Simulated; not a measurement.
A series of calculations on CH₄AlCl

## 1. Relaxation

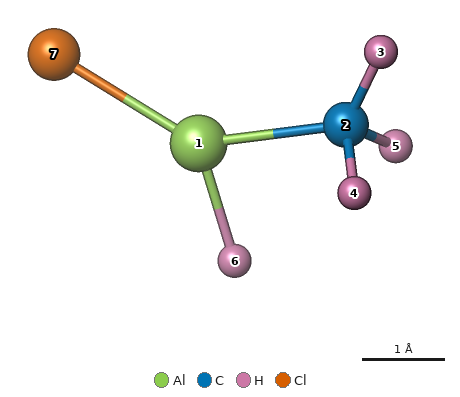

CH4AlCl, before the relaxation. A ball-and-stick model, seen at a tilt.

The run was meant to prepare an end point of a later path (reaction) calculation, from a guessed geometry; whether the relaxed structure still is that end point isn't judged here.

These are results of RHF/def2-SVP, not measurements.

Input
```yaml
crystal:
  periodic: [false, false, false]
  atoms:
    - { symbol: Al, position_ang: [0.30589, 0.012535, 0.017009] }
    - { symbol: C, position_ang: [1.035371, -0.035505, 1.81134] }
    - { symbol: H, position_ang: [0.489031, -0.175546, 2.747183] }
    - { symbol: H, position_ang: [1.801133, -0.815509, 1.738323] }
    - { symbol: H, position_ang: [1.579481, 0.914126, 1.870117] }
    - { symbol: H, position_ang: [1.767163, 0.204309, -0.442257] }
    - { symbol: Cl, position_ang: [-1.538469, -0.10441, -0.960715] }
basis:
  gaussian: { orbitals: def2-SVP }
hamiltonian:
  xc: hf
relax:
  f_tol: 0.03
  max_steps: 50
```

Launched with:
```bash
dft run input.yaml --threads 1 --pin off --max-ram 2048MiB --backend cpu --events-out ev --progress --plain --runs-dir out
```

Question: Where does the relaxation end?

Answer: The atom that moves furthest after the best rigid fit is H6 (0.75 Å). Largest moves by element: H 0.75 Å, Cl 0.36 Å, Al 0.30 Å, C 0.06 Å. Near-neighbour distances that change, for instance: Al1–Cl7 2.091 → 2.118 Å, Al1–H6 1.544 → 1.571 Å, Al1–C2 1.938 → 1.954 Å. Bond angles that change, for instance: C2–Al1–H6 85.5° → 124.0°, C2–Al1–Cl7 139.8° → 119.9°, H6–Al1–Cl7 134.7° → 116.1°. Over 7 geometry steps the energy falls by 76.6 kJ/mol. The largest force component goes from 1.9 to 0.008 eV/Å. Cost: 10 s on 1 thread of Arm Neoverse V1, with other jobs on the host, peak memory 0.12 GiB.

The structure at the end:

```xyz
7

Al    0.6006    0.0528   -0.0279
C     1.0692   -0.0331    1.8667
H     0.2018   -0.1789    2.5141
H     1.7714   -0.8529    2.0523
H     1.5748    0.8862    2.1818
H     1.6457    0.2571   -1.1826
Cl   -1.4238   -0.1311   -0.6234
```

The end point in the same view:

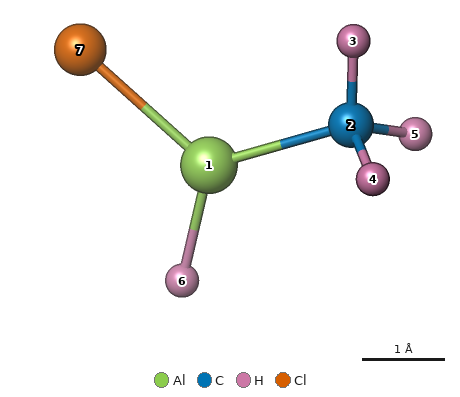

Limits of the set-up: Hartree-Fock leaves out electron correlation.

## 2. Relaxation

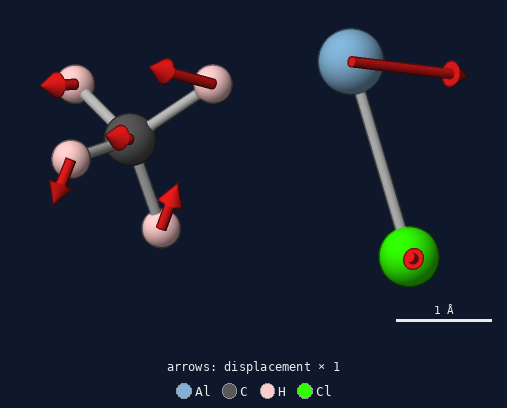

This is a relaxation of CH₄AlCl. The starting structure is drawn; red arrows show the displacements, at their true length. The two geometries are superimposed by the best rigid fit.

Style: ball-and-stick. Shown from a free direction.

The run was meant to prepare an end point of a later path (reaction) calculation, from a guessed geometry; whether the relaxed structure still is that end point isn't judged here.

The calculation used RHF/def2-SVP.

Input file:
```yaml
crystal:
  periodic: [false, false, false]
  atoms:
    - { symbol: Al, position_ang: [-0.192897, 0.971496, -0.872597] }
    - { symbol: C, position_ang: [1.467765, -0.10232, 1.618197] }
    - { symbol: H, position_ang: [0.46163, -0.489441, 1.766208] }
    - { symbol: H, position_ang: [2.155695, -0.616348, 2.289654] }
    - { symbol: H, position_ang: [1.498273, 0.966594, 1.826964] }
    - { symbol: H, position_ang: [1.791611, -0.285885, 0.583826] }
    - { symbol: Cl, position_ang: [-1.742476, -0.444095, -0.431253] }
basis:
  gaussian: { orbitals: def2-SVP }
hamiltonian:
  xc: hf
relax:
  f_tol: 0.03
  max_steps: 50
```

Command:
```bash
dft run input.yaml --threads 1 --pin off --max-ram 2048MiB --backend cpu --events-out ev --progress --plain --runs-dir out
```

What did the optimiser do to the structure, and how much energy did it gain?

The energy falls by 17.3 kJ/mol in 15 accepted moves (16 points after the start). Largest force component: 0.37 eV/Å at the start, 0.02 eV/Å at the end. The line search rejected the trial step at point 15 of the run, counted from 0. The forces were under the threshold at step 6 (counted from 0), but the run went on from there. Al1 moves most after the best rigid fit: 1.65 Å. By element the largest moves are Al 1.65 Å, H 0.94 Å, C 0.39 Å, Cl 0.29 Å. Among the contacts that change: Al1–Cl7 2.145 → 2.154 Å, C2–H6 1.099 → 1.090 Å.

Limits of the set-up: the start holds two separate molecules, 2.8 Å apart at their closest, whose relative position is a soft coordinate and is computed without a dispersion correction; Hartree-Fock leaves out electron correlation.

## 3. Path

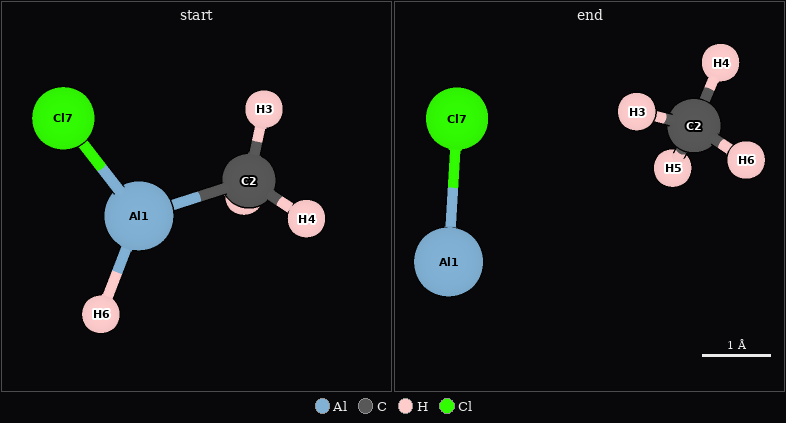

The two relaxed end points of a path for CH$_{4}$AlCl. A ball-and-stick model, seen at a tilt.

The calculation used RHF/def2-SVP.

Set-up: 7 movable images; climbing image; force threshold 0.05 eV/Å; iteration limit 60.

Start:
```xyz
7

Al    0.6017    0.0516   -0.0282
C     1.0682   -0.0321    1.8670
H     0.2000   -0.1768    2.5137
H     1.7699   -0.8520    2.0544
H     1.5738    0.8874    2.1816
H     1.6482    0.2541   -1.1819
Cl   -1.4221   -0.1323   -0.6256
```

End:
```xyz
7

Al   -1.5629    1.1670   -1.8445
C     1.8004   -0.1448    1.8206
H     0.8309   -0.3572    1.3703
H     1.9717   -0.8287    2.6522
H     1.8171    0.8818    2.1874
H     2.5866   -0.2763    1.0768
Cl   -2.0042   -0.4417   -0.4818
```

**What barrier does the band find between them, and by what path?**

The highest point, image 3, lies 100.7 kcal/mol above the start and 91.1 kcal/mol above the end; the end is at +9.7 kcal/mol relative to the start. Breaking: Al1–C2 (1.95 → 2.20 at the top → 5.14 Å), Al1–H6 (1.57 → 1.57 at the top → 5.28 Å). Forming: C2–H6 (3.12 → 1.68 at the top → 1.09 Å). The band converged in 12 iterations. The largest component of the band force went from 47 to 0.032 eV/Å. The climbing image converged on the top of the path. Its vibrational analysis gives one imaginary mode (1929i cm⁻¹), as a transition state must have.

Energies of the converged images:

| image | path (Å) | E (kcal/mol) |
| --- | --- | --- |
| 0 | 0.00 | 0.0 |
| 1 | 0.92 | 0.0 |
| 2 | 1.84 | 20.6 |
| 3 | 2.76 | 100.7 |
| 4 | 3.60 | 23.1 |
| 5 | 4.44 | 11.0 |
| 6 | 5.29 | 10.1 |
| 7 | 6.13 | 9.8 |
| 8 | 6.97 | 9.7 |

The geometry at the top of the path:

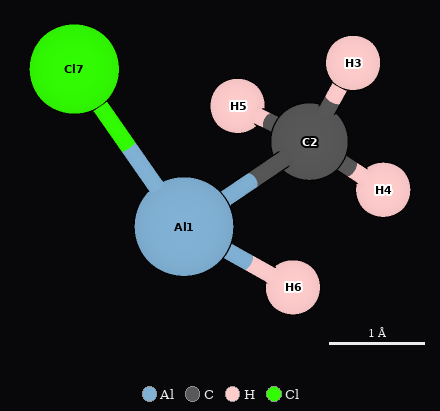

Limits of the set-up: Hartree-Fock leaves out electron correlation.
